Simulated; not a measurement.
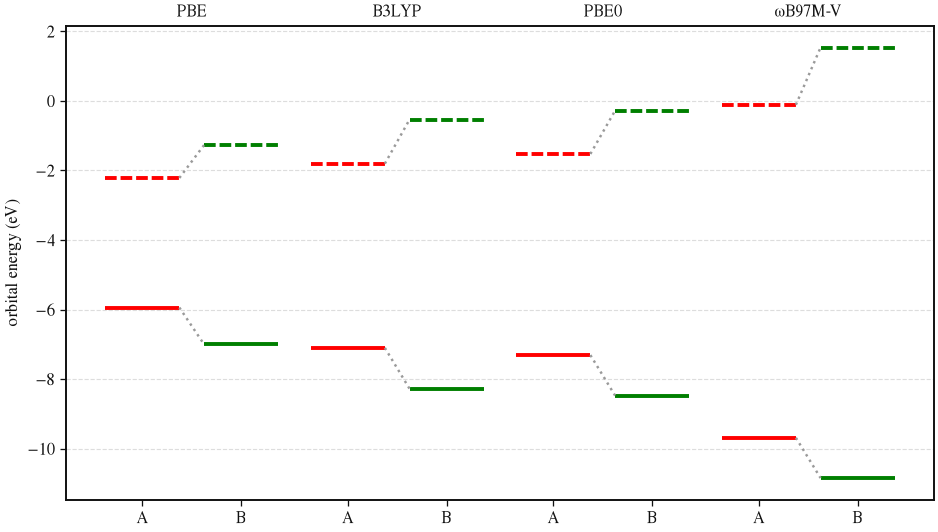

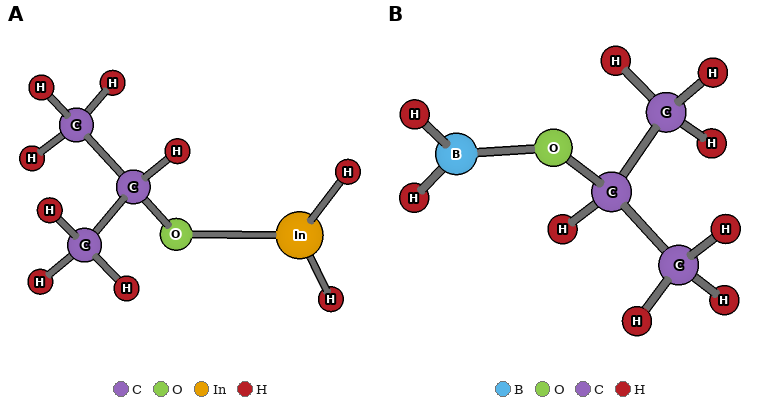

One change: A, C₃H₉InO (SMILES CC(C)[O][InH2]), becomes B, C₃H₉BO (SMILES BOC(C)C). InH₂ on O is replaced by BH₂. HOMO (solid) and LUMO (dashed) computed in def2-TZVPP at PBE0-D4/def2-TZVP geometries, both minima by their frequencies, gas phase. Empty levels above zero depend strongly on the basis.

What does the change do to HOMO and LUMO?

Answer. PBE: the HOMO falls by 1.06 eV, the LUMO rises by 0.94 eV, and the separation goes from 3.73 to 5.73 eV. B3LYP: the HOMO falls by 1.18 eV, the LUMO rises by 1.27 eV, and the separation goes from 5.30 to 7.74 eV. PBE0: the HOMO falls by 1.16 eV, the LUMO rises by 1.24 eV, and the separation goes from 5.79 to 8.19 eV. ωB97M-V: the HOMO falls by 1.16 eV, the LUMO rises by 1.65 eV, and the separation goes from 9.58 to 12.38 eV.

Do the functionals agree on the effect?

Answer. They agree on the direction for both levels; the HOMO shift lies between −1.18 and −1.06 eV and the LUMO shift between 0.94 and 1.65 eV, while the separations themselves differ by up to 6.7 eV between functionals.

Caveats: core potentials past krypton; spin-orbit coupling is left out, and with In it can shift these values; one conformer of each flexible molecule.
